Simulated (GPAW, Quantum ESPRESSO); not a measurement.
# Core-hole calculation of the C K edge in MgNi3C (Pm-3m), part 3 of 4

Aim: the C K edge of MgNi3C (Pm-3m) by two routes, a Lanczos recursion (XSpectra) and a sum over empty bands (GPAW), to see which features are robust.

Quantum ESPRESSO 7.5 and GPAW 26.7.0; core-hole supercells, plane-wave PAW LDA.

So far. Step 8 (Spectrum with XCH, C atom 5 (Quantum ESPRESSO)): The total-energy difference is 286.59 eV. One term is added: -6.67 eV, since the hole is spin-paired here and a spin-polarised one costs that much less in the free atom (computed apart). The photon energy is then 279.92 eV. The functional leaves an error in such absolute values: in the free atom LDA prices this hole 2.9 eV below PBE (computed apart), and PBE is itself good to a few eV.

### Step 9. Another broadening

Level of this step: X-ray absorption near-edge structure, plane-wave PAW LDA, one-electron final states by a Lanczos continued fraction (Quantum ESPRESSO).

The final state's lifetime shortens with energy, so measured features broaden above the edge; the saved Lanczos coefficients are redrawn with a width that grows.

File xspectra_plot.in:

```
&input_xspectra
   calculation='xanes_dipole', edge='K'
   prefix='x', outdir='tmp', xiabs=3, xe0=11.4587
   xonly_plot=.true., x_save_file='xanes.sav'
   xniter=3000, xcheck_conv=20, xerror=0.005
   xcoordcrys=.false., xepsilon(1)=1, xepsilon(2)=0, xepsilon(3)=0
/
&plot
   xnepoint=413, xemin=-10, xemax=45, terminator=.true., cut_occ_states=.true.
   gamma_mode='variable', gamma_energy(1)=4, gamma_energy(2)=25, gamma_value(1)=0.3, gamma_value(2)=2.5
/
&pseudos
   filecore='../C.wfc'
/
&cut_occ
   cut_desmooth=0.1, cut_stepl=0.05, cut_stepu=0.05, cut_ierror=1e-5
/
8 8 8 0 0 0
```

On the command line:

```sh
> OMP_NUM_THREADS=1 xspectra.x -in xspectra_plot.in > xspectra_plot.out
```

Numbers of over 12 decimals in the logs are rounded to 6 here.

Log:

```text
     [... banner and references ...]
Reading input_file
     -------------------------------------------------------------------------

     calculation: xanes_dipole

     xonly_plot: TRUE
        => only the spectrum plot

     main plot parameters:
        cut_occ_states: TRUE
        gamma_mode:  variable
        -> first, constant up to point ( 4.00, 0.30) [eV]
        -> then, linear up to point (25.00, 2.50) [eV]
        -> finally, constant up to xemax
        xemin [eV]: -10.00
        xemax [eV]:  45.00
        xnepoint:  413
[...]
xemin [eV]: -10.00
        xemax [eV]:  45.00
        xnepoint:  413
        energy-dependent broadening parameter:
         -> first, constant up to point ( 4.00, 0.30) [eV]
         -> then, linear up to point (25.00, 2.50) [eV]
         -> finally, constant up to xemax
        Core level energy [eV]:  -284.2
         (from electron binding energy of neutral atoms in X-ray data booklet)

     Cross-section successfully written in xanes.dat

     -------------------------------------------------------------------------
                                END JOB XSpectra
     -------------------------------------------------------------------------
[key lines of the parts left out:]
Fermi level [eV]:  11.8052
```

Wall time 15 s (1 MPI rank of Arm Neoverse V1, shared host); peak memory 0.11 GiB.

With a Lorentzian half width 0.3 eV up to 4 eV, rising linearly to 2.5 eV at 25 eV, the maxima are 0.4 eV (1.61), 2.5 eV (1.62), 3.9 eV (2.39), 6.8 eV (1.44) and 16.3 eV (1.12).

### Step 10. The field without a hole (GPAW)

The second program starts from its own ground state, on the same cell and functional.

File scf.py:

```python
import numpy as np
from ase import Atoms
from ase.parallel import parprint, paropen
from gpaw import GPAW, PW, FermiDirac, Mixer, MixerDif, setup_paths
from gpaw.test import gen
setup_paths.insert(0, '.')
gen('C', name='nch1s', xcname='LDA', corehole=(1, 0, 0), write_xml=True)
from gpaw.mpi import world
world.barrier()

atoms = Atoms('Ni3MgC',
    cell=[[3.8089, 0, 0],
     [0, 3.8089, 0],
     [0, 0, 3.8089]],
    scaled_positions=[[0.5, 0.5, 0],
     [0.5, 0, 0.5],
     [0, 0.5, 0.5],
     [0, 0, 0],
     [0.5, 0.5, 0.5]],
    magmoms=[2.0, 2.0, 2.0, 0.0, 0.0],
    pbc=True)
atoms.calc = calc = GPAW(legacy_gpaw=True, mode=PW(500, force_complex_dtype=True), xc='LDA', setups={4: 'nch1s'},
    kpts={'size': (7, 7, 7), 'gamma': True}, occupations=FermiDirac(0.05),
    charge=0, mixer=MixerDif(0.05, 8, 50), maxiter=150,
    convergence={'density': 0.0001, 'eigenstates': 1e-6}, txt='scf.txt')
energy = atoms.get_potential_energy() + calc.get_reference_energy()
ef = calc.get_fermi_level()
out = dict(energy=energy, fermi=ef, forces=atoms.get_forces().tolist(), magmoms=atoms.get_magnetic_moments().tolist())
parprint(f'all-electron energy {energy:.4f} eV, Fermi level {ef:.4f} eV')
ev = np.array([[calc.get_eigenvalues(k, s) for k in range(len(calc.get_ibz_k_points()))] for s in range(calc.get_number_of_spins())])
out['homo'], out['lumo'], out['counts'] = ev[ev < ef].max(), ev[ev > ef].min(), sorted(set((ev < ef).sum((0, 2)).tolist()))
out['filled'] = (ev[:, 0] < ef).sum(1).tolist()
import json
with paropen('out.json', 'w') as f:
    json.dump(out, f)
```

On the command line:

```sh
> OMP_NUM_THREADS=1 mpirun -n 4 gpaw python scf.py
```

Log:

```text
Input parameters:
  convergence: {density: 0.0001,
                eigenstates: 1e-06}
  kpts: {gamma: True,
         size: (7, 7, 7)}
  maxiter: 150
  mixer: {backend: pulay,
          beta: 0.05,
          method: difference,
          nmaxold: 8,
          weight: 50}
  mode: {ecut: 500.0,
         force_complex_dtype: True,
         name: pw}
  occupations: {fixmagmom: False,
                name: fermi-dirac,
[...]
2s(2) :    -0.501207     1.045313
*s    :     0.498793
2p(2) :    -0.198967     0.954320
*p    :     0.801033
*d    :     0.000000
--------------------------------

Diagonalizing with gridspacing h=0.050

state   all-electron     PAW
-------------------------------
2s:      -0.501207    -0.501829
2p:      -0.198967    -0.199729
*d:                    0.045938
*f:                    0.074849
-------------------------------
all-electron energy -130385.9470 eV, Fermi level 7.4647 eV
[key lines of the parts left out:]
Converged after 12 iterations.
Dipole moment: (-0.000000, -0.000000, -0.000000) |e|*Ang
Free energy:    -38.145477
Fermi level: 7.46474
```

The mesh shows no gap, so the system is treated as a metal and the core electron is put at the Fermi level (neutral cell).

### Step 11. Spectrum without a core hole, C atom 5 (GPAW)

Without a hole the spectrum is the empty density of states of the right symmetry on the absorber, weighted by matrix elements. It needs only the small cell and serves as the baseline. The data set with a hole of occupation 0 only carries the core orbital.

File xas.py:

```python
import numpy as np
from ase import Atoms
from ase.parallel import parprint, paropen
from gpaw import GPAW, PW, FermiDirac, Mixer, MixerDif, setup_paths
from gpaw.test import gen
setup_paths.insert(0, '.')
gen('C', name='nch1s', xcname='LDA', corehole=(1, 0, 0), write_xml=True)
from gpaw.mpi import world
world.barrier()

atoms = Atoms('Ni3MgC',
    cell=[[3.8089, 0, 0],
     [0, 3.8089, 0],
     [0, 0, 3.8089]],
    scaled_positions=[[0.5, 0.5, 0],
     [0.5, 0, 0.5],
     [0, 0.5, 0.5],
     [0, 0, 0],
     [0.5, 0.5, 0.5]],
    magmoms=[2.0, 2.0, 2.0, 0.0, 0.0],
    pbc=True)
atoms.calc = calc = GPAW(legacy_gpaw=True, mode=PW(500, force_complex_dtype=True), xc='LDA', setups={4: 'nch1s'},
    kpts={'size': (9, 9, 9), 'gamma': True}, occupations=FermiDirac(0.1),
    charge=0, mixer=MixerDif(0.05, 8, 50), maxiter=150,
    convergence={'density': 0.0001, 'eigenstates': 1e-6}, txt='scf.txt')
energy = atoms.get_potential_energy() + calc.get_reference_energy()
ef = calc.get_fermi_level()
out = dict(energy=energy, fermi=ef, forces=atoms.get_forces().tolist(), magmoms=atoms.get_magnetic_moments().tolist())
parprint(f'all-electron energy {energy:.4f} eV, Fermi level {ef:.4f} eV')
ev = np.array([[calc.get_eigenvalues(k, s) for k in range(len(calc.get_ibz_k_points()))] for s in range(calc.get_number_of_spins())])
out['homo'], out['lumo'], out['counts'] = ev[ev < ef].max(), ev[ev > ef].min(), sorted(set((ev < ef).sum((0, 2)).tolist()))
out['filled'] = (ev[:, 0] < ef).sum(1).tolist()

from ase.units import Ha
from gpaw.xas import dipole_matrix_elements
nb = int(calc.get_number_of_electrons() / 2) + 51
top = nb
nscf = calc.fixed_density(kpts={'size': (8, 8, 8), 'gamma': True},
    convergence={'eigenstates': 1.0}, txt='nscf.txt')
nscf.diagonalize_full_hamiltonian(nbands=nb)
cell = atoms.cell.array
ops = [cell.T @ U.T @ np.linalg.inv(cell.T) for U in nscf.wfs.kd.symmetry.op_scc]
E = np.arange(-25, 34, 0.1)
fwhm = np.interp(E, [4, 25], [0.9, 3.5])
Y, X, zero, highest = 0, 0, 1e9, 1e9
for spin in range(nscf.get_number_of_spins()):
    wfs = nscf.wfs
    A = dipole_matrix_elements(wfs.setups[4])
    eps = np.zeros((wfs.kd.nibzkpts, nb))
    d = np.zeros((3, A.shape[1], wfs.kd.nibzkpts, nb), complex)
    for kpt in wfs.kpt_u:
        if kpt.s == spin and 4 in kpt.P_ani:
            eps[kpt.k] = kpt.eps_n * Ha
            d[:, :, kpt.k] = (kpt.weight * wfs.nspins / 2) ** 0.5 * np.inner(A, kpt.P_ani[4])
    world.sum(eps)
    world.sum(d)
    T = np.einsum('amkn,bmkn->abkn', d, d.conj()).real
    T = sum(np.einsum('ai,ijkn,bj->abkn', R, T, R) for R in ops) / len(ops)
    empty = eps > ef
    zero, highest = min(zero, eps[empty].min()), min(highest, eps[:, top - 1].min())
    lines = [(eps, T, empty)] if spin == 0 else lines + [(eps, T, empty)]
for eps, T, empty in lines:
    f = np.einsum('aakn->akn', T).reshape(3, -1)
    x = eps.ravel() - zero
    w = np.interp(x, E, fwhm) / 2.35482
    g = np.exp(-0.5 * ((E[:, None] - x) / w) ** 2) / (w * (2 * np.pi) ** 0.5)
    Y = Y + (f * empty.ravel()) @ g.T
    X = X + (f * ~empty.ravel()) @ g.T
out.update(E=E.round(2).tolist(), xas=Y.tolist(), xes=X.tolist(), zero=zero, valid=highest - zero, nk=len(eps), nb=nb)
for i in range(0, len(E), 10):
    parprint(f'{E[i]:7.2f}', *(f'{v:10.3e}' for v in Y[:, i]))
import json
with paropen('out.json', 'w') as f:
    json.dump(out, f)
```

On the command line:

```sh
> OMP_NUM_THREADS=1 mpirun -n 4 gpaw python xas.py
```

Log:

```text
Input parameters:
  convergence: {density: 0.0001,
                eigenstates: 1e-06}
  kpts: {gamma: True,
         size: (9, 9, 9)}
  maxiter: 150
  mixer: {backend: pulay,
          beta: 0.05,
          method: difference,
          nmaxold: 8,
          weight: 50}
  mode: {ecut: 500.0,
         force_complex_dtype: True,
         name: pw}
  occupations: {fixmagmom: False,
                name: fermi-dirac,
[...]
2s:      -0.501207    -0.501829
2p:      -0.198967    -0.199729
*d:                    0.045938
*f:                    0.074849
-------------------------------
all-electron energy -130385.9524 eV, Fermi level 7.4991 eV
 -25.00 1.474e-251 1.474e-251 1.474e-251
 -24.00 8.580e-242 8.580e-242 8.580e-242
 -23.00 3.179e-232 3.179e-232 3.179e-232
 -22.00 7.495e-223 7.495e-223 7.495e-223
[...]
32.00  2.006e-04  2.006e-04  2.006e-04
  33.00  2.239e-04  2.239e-04  2.239e-04
[key lines of the parts left out:]
Converged after 12 iterations.
Dipole moment: (-0.000000, -0.000000, -0.000000) |e|*Ang
Free energy:    -38.196613
Fermi level: 7.49911
```

The C K spectrum, C atom 5, no core hole (energy from the lowest empty level; intensity scaled to a mean of 1 over the first 20 eV):

```
E (eV)  intensity
  -2.0       0.00
  -0.5       0.14
   1.0       1.13
   2.5       0.58
   4.0       2.08
   5.5       1.24
   7.0       1.69
   8.5       1.57
  10.0       0.36
  11.5       0.22
  13.0       0.28
  14.5       0.51
  16.0       1.12
  17.5       1.53
  19.0       1.04
  20.5       0.85
  22.0       0.89
  23.5       0.76
  25.0       0.69
  26.5       0.68
  28.0       0.58
  29.5       0.44
  31.0       0.33
```

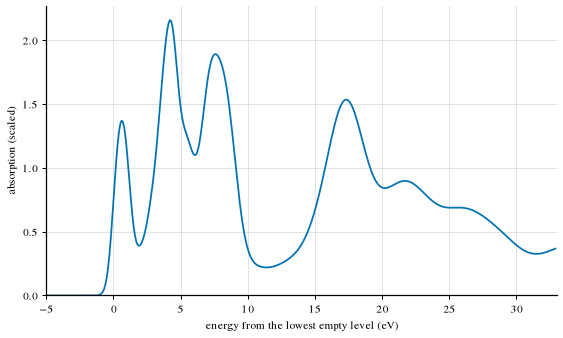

The C K edge, C atom 5, no core hole: main maxima at 4.2, 7.6 and 17.3 eV.

Main maxima below 24 eV (height): 0.6 eV (1.37), 4.2 eV (2.16), 7.6 eV (1.89), 17.3 eV (1.53) and 21.7 eV (0.90). 

The same matrix elements for filled bands give the C K emission of C atom 5 (ground-state approximation; energy from the lowest empty level, largest value 1):

```
E (eV)  emission
 -24.0      0.00
 -22.5      0.00
 -21.0      0.00
 -19.5      0.00
 -18.0      0.00
 -16.5      0.00
 -15.0      0.00
 -13.5      0.00
 -12.0      0.01
 -10.5      0.00
  -9.0      0.00
  -7.5      0.28
  -6.0      0.78
  -4.5      0.87
  -3.0      0.22
  -1.5      0.08
   0.0      0.24
   1.5      0.00
   3.0      0.00
```

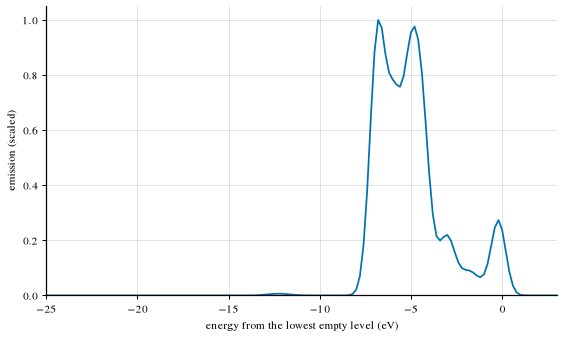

X-ray emission from the filled bands.

Emission maxima: -6.8 eV (1.00), -4.8 eV (0.98) and -0.2 eV (0.27).

### Step 12. Reference energy of the supercell (GPAW)

Total energies of two programs can't be mixed, so the cell and mesh of GPAW's hole run get a reference energy of their own.

scf.py: that of step 10 with these lines changed.

```diff
@@ -10,15 +10,20 @@
 
-atoms = Atoms('Ni3MgC',
-    cell=[[3.8089, 0, 0],
-     [0, 3.8089, 0],
-     [0, 0, 3.8089]],
-    scaled_positions=[[0.5, 0.5, 0],
+atoms = Atoms('Ni6Mg2C2',
+    cell=[[3.8089, 0, 3.8089],
+     [0, 3.8089, 3.8089],
+     [-3.8089, 0, 3.8089]],
+    scaled_positions=[[0, 0.5, 0.5],
+     [0.5, 0.5, 0],
+     [0.5, 0, 0],
+     [0, 0, 0.5],
+     [0, 0.5, 0],
+     [0.5, 0.5, 0.5],
+     [0, 0, 0],
      [0.5, 0, 0.5],
-     [0, 0.5, 0.5],
-     [0, 0, 0],
-     [0.5, 0.5, 0.5]],
-    magmoms=[2.0, 2.0, 2.0, 0.0, 0.0],
+     [0.25, 0.5, 0.75],
+     [0.75, 0.5, 0.25]],
+    magmoms=[2.0, 2.0, 2.0, 2.0, 2.0, 2.0, 0.0, 0.0, 0.0, 0.0],
     pbc=True)
-atoms.calc = calc = GPAW(legacy_gpaw=True, mode=PW(500, force_complex_dtype=True), xc='LDA', setups={4: 'nch1s'},
-    kpts={'size': (7, 7, 7), 'gamma': True}, occupations=FermiDirac(0.05),
+atoms.calc = calc = GPAW(legacy_gpaw=True, mode=PW(500, force_complex_dtype=True), xc='LDA', setups={8: 'nch1s'},
+    kpts={'size': (7, 7, 7), 'gamma': True}, occupations=FermiDirac(0.1),
     charge=0, mixer=MixerDif(0.05, 8, 50), maxiter=150,
```

On the command line:

```sh
> OMP_NUM_THREADS=1 mpirun -n 4 gpaw python scf.py
```

Log:

```text
Input parameters:
  convergence: {density: 0.0001,
                eigenstates: 1e-06}
  kpts: {gamma: True,
         size: (7, 7, 7)}
  maxiter: 150
  mixer: {backend: pulay,
          beta: 0.05,
          method: difference,
          nmaxold: 8,
          weight: 50}
  mode: {ecut: 500.0,
         force_complex_dtype: True,
         name: pw}
  occupations: {fixmagmom: False,
                name: fermi-dirac,
[...]
2s(2) :    -0.501207     1.045313
*s    :     0.498793
2p(2) :    -0.198967     0.954320
*p    :     0.801033
*d    :     0.000000
--------------------------------

Diagonalizing with gridspacing h=0.050

state   all-electron     PAW
-------------------------------
2s:      -0.501207    -0.501829
2p:      -0.198967    -0.199729
*d:                    0.045938
*f:                    0.074849
-------------------------------
all-electron energy -260771.9131 eV, Fermi level 7.4990 eV
[key lines of the parts left out:]
Converged after 12 iterations.
Dipole moment: (-0.000000, -0.000000, -0.000000) |e|*Ang
Free energy:    -76.399139
Fermi level: 7.49903
```

Reference energy: -260771.913 eV with the cores included.

[end of part 3 of 4]

[Banner, clock and machine lines of the logs are left out without a mark of their own.]

[Logs are printed without paths, hosts, clocks, repeated set-up lines and the standing remarks that a program may print on its own settings, such as how far it seeks lower states.]

[Hosts, paths, dates, database ids (printed as entryN), source tags and the programs' standing remarks are cut or masked in the printed files.]

[Lists of maxima count a maximum above −3 eV only where it reaches 4 % of the highest in the window and stands out from its surroundings by 2 % of it (1.5 % where it reaches 55 %); shoulders and weaker maxima are passed over, and of the rest the first, up to two pre-edge ones and the few strongest are named.]
